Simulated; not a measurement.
Molecular dynamics of C₂H₇BOSi (part 1 of 2)

- system: C₂H₇BOSi
- method: UKS PBE-D4/6-31G*

It belongs to a series of runs on one base structure; here: dynamics from the highest image of the converged band. Figures and captions count atoms from 1; the log counts them from 0 in places.

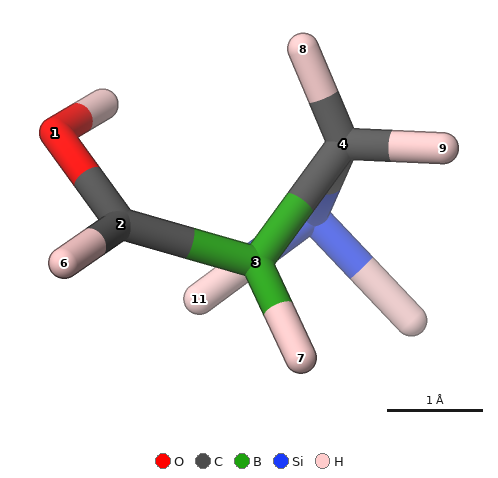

Figure 1. The starting structure (stick view, seen at a tilt; atoms are numbered from 1 in the order of the input). Bond lengths as drawn: B–C 1.53 to 1.61 Å, B–H 1.20 Å, C–H 1.10 Å, C–O 1.33 Å, C–Si 1.93 Å, H–O 0.99 Å and H–Si 1.52 to 1.60 Å.

Input
```yaml
crystal:
  periodic: [false, false, false]
  atoms:
    - { symbol: O, position_ang: [-2.005409, -0.617932, 0.463157] }
    - { symbol: C, position_ang: [-1.106289, 0.134255, 1.084054] }
    - { symbol: B, position_ang: [0.293858, 0.438924, 0.546063] }
    - { symbol: C, position_ang: [0.321587, 0.628941, -1.051691] }
    - { symbol: Si, position_ang: [1.097877, -1.130018, -0.939765] }
    - { symbol: H, position_ang: [-1.544627, 0.52711, 2.014043] }
    - { symbol: H, position_ang: [1.101384, 0.960546, 1.266464] }
    - { symbol: H, position_ang: [-0.654243, 0.689037, -1.554098] }
    - { symbol: H, position_ang: [1.006714, 1.401347, -1.424091] }
    - { symbol: H, position_ang: [-1.571294, -1.052101, -0.319236] }
    - { symbol: H, position_ang: [0.584765, -1.236134, 0.574491] }
    - { symbol: H, position_ang: [2.552678, -0.799174, -0.625292] }
magnetization:
  spin_polarized: true
basis:
  gaussian: { orbitals: "6-31G*" }
hamiltonian:
  xc: pbe
  dispersion: d4
md:
  timestep: 0.5
  n_steps: 146
  ensemble: nve
  temperature: 300.0
  initial_velocities: maxwell_boltzmann
  seed: 3018
```

Hardware: 2 threads of Arm Neoverse V2, 24 GiB of memory available, shared host.

Launched with:
```bash
dft run input.yaml --threads 2 --pin off --max-ram 3072MiB --backend cpu --events-out ev --progress --plain --runs-dir out
```

Output
```
Engine: dft, aarch64-unknown-linux-gnu
Functional definition: PBE
  parameter kappa = 0.804
  parameter beta = 0.06672455060314922
  exchange = pbe_x(kappa = kappa, mu = beta*pi^2/3)
  correlation = pbe_c(beta = beta)
1124 factors; their error is unknown
mean field evaluation 1: about -12766.2679 eV, gradient 4.3e1 eV
mean field evaluation 2: about -12735.1269 eV, gradient 8.0e1 eV
mean field evaluation 4: about -12773.9610 eV, gradient 1.4e1 eV
mean field evaluation 8: about -12775.8164 eV, gradient 2.5e-1 eV
mean field evaluation 16: about -12775.7225 eV, gradient 1.9e-3 eV
mean field evaluation 32: about -12774.3692 eV, gradient 2.0e0 eV
mean field -12775.72247119 eV, -469.4991411207 hartree, gradient 1.5e-5 eV, S^2 0.000000; 2 other end points of the search recorded, 0 dependent functions left out
the calculation of the forces begins
reference -12775.72250082 eV, -469.4991422092 hartree; 23, 23 occupied and 70, 70 virtual orbitals, 1124 factors
md step     0: t =     0.00 fs  T =   300.0 K  F+E_penalty+E_count = -12775.99526010 eV  E_kin = 0.387780 eV  conserved = -12775.60748011 eV  (60 SCF iters)
these checks for a lower state are left out or cut short: starts, cluster_reference, orbital_swaps, neighbouring_geometries, increment
1124 factors; their error is unknown
mean field -12775.70750680 eV, -469.4985911894 hartree, gradient 2.6e-5 eV, S^2 0.000000; 0 other end points of the search recorded, 0 dependent functions left out
the calculation of the forces begins
reference -12775.70753643 eV, -469.4985922781 hartree; 23, 23 occupied and 70, 70 virtual orbitals, 1124 factors
md step     1: t =     0.50 fs  T =   288.7 K  F+E_penalty+E_count = -12775.98014127 eV  E_kin = 0.373180 eV  conserved = -12775.60696137 eV  (36 SCF iters, 3 dispersion substeps)
[... from here on the SCF iterations and repeated set-up lines of each step are left out, up to the last step ...]
md step     2: t =     1.00 fs  T =   258.9 K  F+E_penalty+E_count = -12775.94072975 eV  E_kin = 0.334630 eV  conserved = -12775.60609984 eV  (37 SCF iters, 3 dispersion substeps)
md step     3: t =     1.50 fs  T =   220.3 K  F+E_penalty+E_count = -12775.88991713 eV  E_kin = 0.284727 eV  conserved = -12775.60518987 eV  (37 SCF iters, 3 dispersion substeps)
md step     4: t =     2.00 fs  T =   183.5 K  F+E_penalty+E_count = -12775.84168094 eV  E_kin = 0.237206 eV  conserved = -12775.60447541 eV  (37 SCF iters, 3 dispersion substeps)
md step     5: t =     2.50 fs  T =   157.1 K  F+E_penalty+E_count = -12775.80713532 eV  E_kin = 0.203013 eV  conserved = -12775.60412201 eV  (37 SCF iters, 3 dispersion substeps)
md step     6: t =     3.00 fs  T =   145.2 K  F+E_penalty+E_count = -12775.79185391 eV  E_kin = 0.187678 eV  conserved = -12775.60417636 eV  (37 SCF iters, 3 dispersion substeps)
md step     7: t =     3.50 fs  T =   147.4 K  F+E_penalty+E_count = -12775.79506260 eV  E_kin = 0.190500 eV  conserved = -12775.60456213 eV  (37 SCF iters, 3 dispersion substeps)
md step     8: t =     4.00 fs  T =   159.1 K  F+E_penalty+E_count = -12775.81074654 eV  E_kin = 0.205609 eV  conserved = -12775.60513784 eV  (37 SCF iters, 3 dispersion substeps)
md step     9: t =     4.50 fs  T =   173.4 K  F+E_penalty+E_count = -12775.82984433 eV  E_kin = 0.224077 eV  conserved = -12775.60576725 eV  (37 SCF iters, 3 dispersion substeps)
md step    10: t =     5.00 fs  T =   182.7 K  F+E_penalty+E_count = -12775.84251518 eV  E_kin = 0.236181 eV  conserved = -12775.60633416 eV  (37 SCF iters, 3 dispersion substeps)
md step    11: t =     5.50 fs  T =   180.7 K  F+E_penalty+E_count = -12775.84021747 eV  E_kin = 0.233525 eV  conserved = -12775.60669260 eV  (37 SCF iters, 3 dispersion substeps)
md step    12: t =     6.00 fs  T =   163.7 K  F+E_penalty+E_count = -12775.81819255 eV  E_kin = 0.211566 eV  conserved = -12775.60662686 eV  (37 SCF iters, 3 dispersion substeps)
md step    13: t =     6.50 fs  T =   133.7 K  F+E_penalty+E_count = -12775.77870874 eV  E_kin = 0.172762 eV  conserved = -12775.60594667 eV  (37 SCF iters, 3 dispersion substeps)
md step    14: t =     7.00 fs  T =    99.6 K  F+E_penalty+E_count = -12775.73346144 eV  E_kin = 0.128697 eV  conserved = -12775.60476419 eV  (37 SCF iters, 3 dispersion substeps)
md step    15: t =     7.50 fs  T =    75.4 K  F+E_penalty+E_count = -12775.70120829 eV  E_kin = 0.097518 eV  conserved = -12775.60369066 eV  (37 SCF iters, 3 dispersion substeps)
md step    16: t =     8.00 fs  T =    73.4 K  F+E_penalty+E_count = -12775.69836127 eV  E_kin = 0.094868 eV  conserved = -12775.60349291 eV  (37 SCF iters, 3 dispersion substeps)
md step    17: t =     8.50 fs  T =    95.6 K  F+E_penalty+E_count = -12775.72786709 eV  E_kin = 0.123517 eV  conserved = -12775.60434991 eV  (37 SCF iters, 3 dispersion substeps)
md step    18: t =     9.00 fs  T =   132.3 K  F+E_penalty+E_count = -12775.77666625 eV  E_kin = 0.171014 eV  conserved = -12775.60565231 eV  (37 SCF iters, 3 dispersion substeps)
md step    19: t =     9.50 fs  T =   168.5 K  F+E_penalty+E_count = -12775.82444464 eV  E_kin = 0.217810 eV  conserved = -12775.60663513 eV  (38 SCF iters, 3 dispersion substeps)
md step    20: t =    10.00 fs  T =   191.9 K  F+E_penalty+E_count = -12775.85505708 eV  E_kin = 0.248088 eV  conserved = -12775.60696907 eV  (37 SCF iters, 3 dispersion substeps)
md step    21: t =    10.50 fs  T =   197.5 K  F+E_penalty+E_count = -12775.86205450 eV  E_kin = 0.255304 eV  conserved = -12775.60675091 eV  (36 SCF iters, 3 dispersion substeps)
md step    22: t =    11.00 fs  T =   186.9 K  F+E_penalty+E_count = -12775.84782275 eV  E_kin = 0.241610 eV  conserved = -12775.60621263 eV  (37 SCF iters, 3 dispersion substeps)
md step    23: t =    11.50 fs  T =   166.1 K  F+E_penalty+E_count = -12775.82024647 eV  E_kin = 0.214701 eV  conserved = -12775.60554568 eV  (37 SCF iters, 3 dispersion substeps)
md step    24: t =    12.00 fs  T =   142.9 K  F+E_penalty+E_count = -12775.78961581 eV  E_kin = 0.184722 eV  conserved = -12775.60489365 eV  (37 SCF iters, 3 dispersion substeps)
md step    25: t =    12.50 fs  T =   125.1 K  F+E_penalty+E_count = -12775.76614726 eV  E_kin = 0.161752 eV  conserved = -12775.60439502 eV  (37 SCF iters, 3 dispersion substeps)
md step    26: t =    13.00 fs  T =   118.7 K  F+E_penalty+E_count = -12775.75765568 eV  E_kin = 0.153472 eV  conserved = -12775.60418358 eV  (37 SCF iters, 3 dispersion substeps)
md step    27: t =    13.50 fs  T =   126.2 K  F+E_penalty+E_count = -12775.76742872 eV  E_kin = 0.163091 eV  conserved = -12775.60433770 eV  (37 SCF iters, 3 dispersion substeps)
md step    28: t =    14.00 fs  T =   145.6 K  F+E_penalty+E_count = -12775.79303720 eV  E_kin = 0.188204 eV  conserved = -12775.60483333 eV  (37 SCF iters, 3 dispersion substeps)
md step    29: t =    14.50 fs  T =   171.1 K  F+E_penalty+E_count = -12775.82674947 eV  E_kin = 0.221201 eV  conserved = -12775.60554807 eV  (38 SCF iters, 3 dispersion substeps)
md step    30: t =    15.00 fs  T =   194.3 K  F+E_penalty+E_count = -12775.85750628 eV  E_kin = 0.251208 eV  conserved = -12775.60629821 eV  (37 SCF iters, 3 dispersion substeps)
md step    31: t =    15.50 fs  T =   206.6 K  F+E_penalty+E_count = -12775.87392927 eV  E_kin = 0.267071 eV  conserved = -12775.60685795 eV  (62 SCF iters, 3 dispersion substeps)
md step    32: t =    16.00 fs  T =   202.0 K  F+E_penalty+E_count = -12775.86800493 eV  E_kin = 0.261041 eV  conserved = -12775.60696411 eV  (37 SCF iters, 3 dispersion substeps)
md step    33: t =    16.50 fs  T =   180.1 K  F+E_penalty+E_count = -12775.83914583 eV  E_kin = 0.232744 eV  conserved = -12775.60640226 eV  (37 SCF iters, 3 dispersion substeps)
md step    34: t =    17.00 fs  T =   148.4 K  F+E_penalty+E_count = -12775.79710675 eV  E_kin = 0.191863 eV  conserved = -12775.60524393 eV  (37 SCF iters, 3 dispersion substeps)
md step    35: t =    17.50 fs  T =   120.9 K  F+E_penalty+E_count = -12775.76029067 eV  E_kin = 0.156240 eV  conserved = -12775.60405052 eV  (37 SCF iters, 3 dispersion substeps)
md step    36: t =    18.00 fs  T =   111.0 K  F+E_penalty+E_count = -12775.74701966 eV  E_kin = 0.143416 eV  conserved = -12775.60360409 eV  (38 SCF iters, 3 dispersion substeps)
md step    37: t =    18.50 fs  T =   123.7 K  F+E_penalty+E_count = -12775.76410198 eV  E_kin = 0.159905 eV  conserved = -12775.60419723 eV  (37 SCF iters, 3 dispersion substeps)
md step    38: t =    19.00 fs  T =   152.6 K  F+E_penalty+E_count = -12775.80261708 eV  E_kin = 0.197283 eV  conserved = -12775.60533447 eV  (37 SCF iters, 3 dispersion substeps)
md step    39: t =    19.50 fs  T =   184.7 K  F+E_penalty+E_count = -12775.84495557 eV  E_kin = 0.238681 eV  conserved = -12775.60627445 eV  (37 SCF iters, 3 dispersion substeps)
md step    40: t =    20.00 fs  T =   208.2 K  F+E_penalty+E_count = -12775.87575036 eV  E_kin = 0.269093 eV  conserved = -12775.60665730 eV  (37 SCF iters, 3 dispersion substeps)
md step    41: t =    20.50 fs  T =   217.5 K  F+E_penalty+E_count = -12775.88775187 eV  E_kin = 0.281189 eV  conserved = -12775.60656276 eV  (37 SCF iters, 3 dispersion substeps)
md step    42: t =    21.00 fs  T =   212.8 K  F+E_penalty+E_count = -12775.88124922 eV  E_kin = 0.275026 eV  conserved = -12775.60622315 eV  (36 SCF iters, 3 dispersion substeps)
md step    43: t =    21.50 fs  T =   197.3 K  F+E_penalty+E_count = -12775.86085036 eV  E_kin = 0.255045 eV  conserved = -12775.60580574 eV  (36 SCF iters, 3 dispersion substeps)
md step    44: t =    22.00 fs  T =   176.0 K  F+E_penalty+E_count = -12775.83289027 eV  E_kin = 0.227517 eV  conserved = -12775.60537351 eV  (37 SCF iters, 3 dispersion substeps)
md step    45: t =    22.50 fs  T =   154.2 K  F+E_penalty+E_count = -12775.80424166 eV  E_kin = 0.199293 eV  conserved = -12775.60494837 eV  (37 SCF iters, 3 dispersion substeps)
md step    46: t =    23.00 fs  T =   137.0 K  F+E_penalty+E_count = -12775.78172852 eV  E_kin = 0.177145 eV  conserved = -12775.60458386 eV  (37 SCF iters, 3 dispersion substeps)
md step    47: t =    23.50 fs  T =   129.0 K  F+E_penalty+E_count = -12775.77112544 eV  E_kin = 0.166736 eV  conserved = -12775.60438924 eV  (36 SCF iters, 3 dispersion substeps)
md step    48: t =    24.00 fs  T =   132.2 K  F+E_penalty+E_count = -12775.77542942 eV  E_kin = 0.170946 eV  conserved = -12775.60448310 eV  (37 SCF iters, 3 dispersion substeps)
md step    49: t =    24.50 fs  T =   145.6 K  F+E_penalty+E_count = -12775.79310486 eV  E_kin = 0.188197 eV  conserved = -12775.60490788 eV  (36 SCF iters, 3 dispersion substeps)
md step    50: t =    25.00 fs  T =   164.0 K  F+E_penalty+E_count = -12775.81753650 eV  E_kin = 0.211960 eV  conserved = -12775.60557619 eV  (37 SCF iters, 3 dispersion substeps)
md step    51: t =    25.50 fs  T =   179.6 K  F+E_penalty+E_count = -12775.83847992 eV  E_kin = 0.232197 eV  conserved = -12775.60628325 eV  (37 SCF iters, 3 dispersion substeps)
md step    52: t =    26.00 fs  T =   184.6 K  F+E_penalty+E_count = -12775.84532450 eV  E_kin = 0.238563 eV  conserved = -12775.60676156 eV  (37 SCF iters, 3 dispersion substeps)
md step    53: t =    26.50 fs  T =   173.7 K  F+E_penalty+E_count = -12775.83130353 eV  E_kin = 0.224554 eV  conserved = -12775.60674977 eV  (36 SCF iters, 3 dispersion substeps)
md step    54: t =    27.00 fs  T =   148.0 K  F+E_penalty+E_count = -12775.79744554 eV  E_kin = 0.191334 eV  conserved = -12775.60611191 eV  (37 SCF iters, 3 dispersion substeps)
md step    55: t =    27.50 fs  T =   115.5 K  F+E_penalty+E_count = -12775.75433906 eV  E_kin = 0.149322 eV  conserved = -12775.60501755 eV  (37 SCF iters, 3 dispersion substeps)
md step    56: t =    28.00 fs  T =    89.1 K  F+E_penalty+E_count = -12775.71915837 eV  E_kin = 0.115151 eV  conserved = -12775.60400779 eV  (36 SCF iters, 3 dispersion substeps)
md step    57: t =    28.50 fs  T =    80.2 K  F+E_penalty+E_count = -12775.70739953 eV  E_kin = 0.103714 eV  conserved = -12775.60368505 eV  (30 SCF iters, 3 dispersion substeps)
md step    58: t =    29.00 fs  T =    92.7 K  F+E_penalty+E_count = -12775.72405141 eV  E_kin = 0.119860 eV  conserved = -12775.60419152 eV  (37 SCF iters, 3 dispersion substeps)
md step    59: t =    29.50 fs  T =   121.0 K  F+E_penalty+E_count = -12775.76147115 eV  E_kin = 0.156372 eV  conserved = -12775.60509936 eV  (37 SCF iters, 3 dispersion substeps)
md step    60: t =    30.00 fs  T =   154.4 K  F+E_penalty+E_count = -12775.80548169 eV  E_kin = 0.199624 eV  conserved = -12775.60585723 eV  (37 SCF iters, 3 dispersion substeps)
md step    61: t =    30.50 fs  T =   183.6 K  F+E_penalty+E_count = -12775.84356511 eV  E_kin = 0.237352 eV  conserved = -12775.60621327 eV  (36 SCF iters, 3 dispersion substeps)
md step    62: t =    31.00 fs  T =   203.3 K  F+E_penalty+E_count = -12775.86903921 eV  E_kin = 0.262812 eV  conserved = -12775.60622716 eV  (36 SCF iters, 3 dispersion substeps)
md step    63: t =    31.50 fs  T =   212.4 K  F+E_penalty+E_count = -12775.88063602 eV  E_kin = 0.274576 eV  conserved = -12775.60606007 eV  (35 SCF iters, 3 dispersion substeps)
md step    64: t =    32.00 fs  T =   212.3 K  F+E_penalty+E_count = -12775.88029677 eV  E_kin = 0.274475 eV  conserved = -12775.60582221 eV  (37 SCF iters, 3 dispersion substeps)
md step    65: t =    32.50 fs  T =   205.7 K  F+E_penalty+E_count = -12775.87149056 eV  E_kin = 0.265947 eV  conserved = -12775.60554350 eV  (57 SCF iters, 3 dispersion substeps)
md step    66: t =    33.00 fs  T =   196.0 K  F+E_penalty+E_count = -12775.85860452 eV  E_kin = 0.253382 eV  conserved = -12775.60522234 eV  (36 SCF iters, 3 dispersion substeps)
md step    67: t =    33.50 fs  T =   187.1 K  F+E_penalty+E_count = -12775.84678416 eV  E_kin = 0.241899 eV  conserved = -12775.60488557 eV  (37 SCF iters, 3 dispersion substeps)
md step    68: t =    34.00 fs  T =   183.2 K  F+E_penalty+E_count = -12775.84136767 eV  E_kin = 0.236748 eV  conserved = -12775.60461963 eV  (36 SCF iters, 3 dispersion substeps)
md step    69: t =    34.50 fs  T =   187.2 K  F+E_penalty+E_count = -12775.84649227 eV  E_kin = 0.241946 eV  conserved = -12775.60454616 eV  (37 SCF iters, 3 dispersion substeps)
md step    70: t =    35.00 fs  T =   200.0 K  F+E_penalty+E_count = -12775.86325143 eV  E_kin = 0.258497 eV  conserved = -12775.60475471 eV  (36 SCF iters, 3 dispersion substeps)
md step    71: t =    35.50 fs  T =   219.1 K  F+E_penalty+E_count = -12775.88839583 eV  E_kin = 0.283155 eV  conserved = -12775.60524040 eV  (37 SCF iters, 3 dispersion substeps)
md step    72: t =    36.00 fs  T =   238.7 K  F+E_penalty+E_count = -12775.91448839 eV  E_kin = 0.308597 eV  conserved = -12775.60589094 eV  (36 SCF iters, 3 dispersion substeps)
md step    73: t =    36.50 fs  T =   251.6 K  F+E_penalty+E_count = -12775.93173187 eV  E_kin = 0.325220 eV  conserved = -12775.60651147 eV  (36 SCF iters, 3 dispersion substeps)
md step    74: t =    37.00 fs  T =   250.8 K  F+E_penalty+E_count = -12775.93109729 eV  E_kin = 0.324243 eV  conserved = -12775.60685477 eV  (36 SCF iters, 3 dispersion substeps)
md step    75: t =    37.50 fs  T =   233.3 K  F+E_penalty+E_count = -12775.90819744 eV  E_kin = 0.301523 eV  conserved = -12775.60667461 eV  (36 SCF iters, 3 dispersion substeps)
md step    76: t =    38.00 fs  T =   201.9 K  F+E_penalty+E_count = -12775.86690070 eV  E_kin = 0.261027 eV  conserved = -12775.60587344 eV  (37 SCF iters, 3 dispersion substeps)
md step    77: t =    38.50 fs  T =   166.8 K  F+E_penalty+E_count = -12775.82036661 eV  E_kin = 0.215645 eV  conserved = -12775.60472180 eV  (37 SCF iters, 3 dispersion substeps)
md step    78: t =    39.00 fs  T =   141.3 K  F+E_penalty+E_count = -12775.78653557 eV  E_kin = 0.182671 eV  conserved = -12775.60386485 eV  (37 SCF iters, 3 dispersion substeps)
md step    79: t =    39.50 fs  T =   135.1 K  F+E_penalty+E_count = -12775.77846888 eV  E_kin = 0.174607 eV  conserved = -12775.60386232 eV  (36 SCF iters, 3 dispersion substeps)
md step    80: t =    40.00 fs  T =   148.2 K  F+E_penalty+E_count = -12775.79626611 eV  E_kin = 0.191616 eV  conserved = -12775.60464963 eV  (37 SCF iters, 3 dispersion substeps)
md step    81: t =    40.50 fs  T =   172.0 K  F+E_penalty+E_count = -12775.82795400 eV  E_kin = 0.222329 eV  conserved = -12775.60562491 eV  (37 SCF iters, 3 dispersion substeps)
md step    82: t =    41.00 fs  T =   194.9 K  F+E_penalty+E_count = -12775.85816175 eV  E_kin = 0.251919 eV  conserved = -12775.60624238 eV  (37 SCF iters, 3 dispersion substeps)
md step    83: t =    41.50 fs  T =   208.9 K  F+E_penalty+E_count = -12775.87639236 eV  E_kin = 0.270028 eV  conserved = -12775.60636405 eV  (37 SCF iters, 3 dispersion substeps)
md step    84: t =    42.00 fs  T =   211.5 K  F+E_penalty+E_count = -12775.87959770 eV  E_kin = 0.273449 eV  conserved = -12775.60614877 eV  (37 SCF iters, 3 dispersion substeps)
md step    85: t =    42.50 fs  T =   204.6 K  F+E_penalty+E_count = -12775.87021645 eV  E_kin = 0.264414 eV  conserved = -12775.60580280 eV  (36 SCF iters, 3 dispersion substeps)
md step    86: t =    43.00 fs  T =   191.7 K  F+E_penalty+E_count = -12775.85317447 eV  E_kin = 0.247727 eV  conserved = -12775.60544768 eV  (36 SCF iters, 3 dispersion substeps)
md step    87: t =    43.50 fs  T =   177.0 K  F+E_penalty+E_count = -12775.83392593 eV  E_kin = 0.228807 eV  conserved = -12775.60511934 eV  (37 SCF iters, 3 dispersion substeps)
md step    88: t =    44.00 fs  T =   164.7 K  F+E_penalty+E_count = -12775.81770873 eV  E_kin = 0.212885 eV  conserved = -12775.60482410 eV  (37 SCF iters, 3 dispersion substeps)
md step    89: t =    44.50 fs  T =   158.3 K  F+E_penalty+E_count = -12775.80925549 eV  E_kin = 0.204661 eV  conserved = -12775.60459419 eV  (37 SCF iters, 3 dispersion substeps)
md step    90: t =    45.00 fs  T =   160.7 K  F+E_penalty+E_count = -12775.81217412 eV  E_kin = 0.207668 eV  conserved = -12775.60450594 eV  (37 SCF iters, 3 dispersion substeps)
md step    91: t =    45.50 fs  T =   172.6 K  F+E_penalty+E_count = -12775.82775870 eV  E_kin = 0.223113 eV  conserved = -12775.60464565 eV  (37 SCF iters, 3 dispersion substeps)
md step    92: t =    46.00 fs  T =   192.4 K  F+E_penalty+E_count = -12775.85373447 eV  E_kin = 0.248688 eV  conserved = -12775.60504666 eV  (37 SCF iters, 3 dispersion substeps)
md step    93: t =    46.50 fs  T =   215.2 K  F+E_penalty+E_count = -12775.88385101 eV  E_kin = 0.278206 eV  conserved = -12775.60564462 eV  (37 SCF iters, 3 dispersion substeps)
md step    94: t =    47.00 fs  T =   234.2 K  F+E_penalty+E_count = -12775.90898193 eV  E_kin = 0.302706 eV  conserved = -12775.60627614 eV  (37 SCF iters, 3 dispersion substeps)
md step    95: t =    47.50 fs  T =   242.2 K  F+E_penalty+E_count = -12775.91974474 eV  E_kin = 0.313035 eV  conserved = -12775.60670963 eV  (37 SCF iters, 3 dispersion substeps)
md step    96: t =    48.00 fs  T =   234.7 K  F+E_penalty+E_count = -12775.91013561 eV  E_kin = 0.303437 eV  conserved = -12775.60669884 eV  (36 SCF iters, 3 dispersion substeps)
md step    97: t =    48.50 fs  T =   212.8 K  F+E_penalty+E_count = -12775.88121834 eV  E_kin = 0.275117 eV  conserved = -12775.60610150 eV  (62 SCF iters, 3 dispersion substeps)
md step    98: t =    49.00 fs  T =   184.0 K  F+E_penalty+E_count = -12775.84295928 eV  E_kin = 0.237889 eV  conserved = -12775.60507016 eV  (37 SCF iters, 3 dispersion substeps)
md step    99: t =    49.50 fs  T =   160.4 K  F+E_penalty+E_count = -12775.81151664 eV  E_kin = 0.207388 eV  conserved = -12775.60412848 eV  (36 SCF iters, 3 dispersion substeps)
md step   100: t =    50.00 fs  T =   152.7 K  F+E_penalty+E_count = -12775.80128269 eV  E_kin = 0.197419 eV  conserved = -12775.60386324 eV  (37 SCF iters, 3 dispersion substeps)
md step   101: t =    50.50 fs  T =   164.0 K  F+E_penalty+E_count = -12775.81634094 eV  E_kin = 0.211940 eV  conserved = -12775.60440136 eV  (36 SCF iters, 3 dispersion substeps)
md step   102: t =    51.00 fs  T =   188.2 K  F+E_penalty+E_count = -12775.84859941 eV  E_kin = 0.243298 eV  conserved = -12775.60530165 eV  (37 SCF iters, 3 dispersion substeps)
```

Run time: the PBE-D4/6-31G* dynamics run behind this (12 atoms in its input) took 7.1 min of wall time on 2 threads of Arm Neoverse V2. The machine was shared, and the program was a development build.
